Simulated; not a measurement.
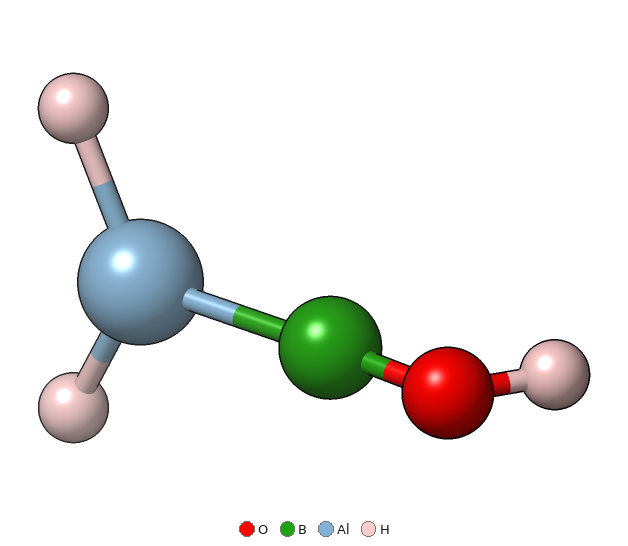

Charge 0, doublet. The computed structure is the end point of a PBE0-D4/def2-TZVP optimisation. No frequency run is at hand to confirm it as a minimum.

Give the structural formula.

SMILES: O[B][AlH2]

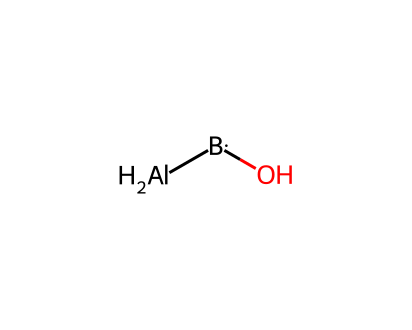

The PBE0-D4/def2-TZVP relaxation behind this (6 atoms in its input) took 40 s (wall time) on 2 threads of Arm Neoverse V2. The host was shared, and the program was a development build.
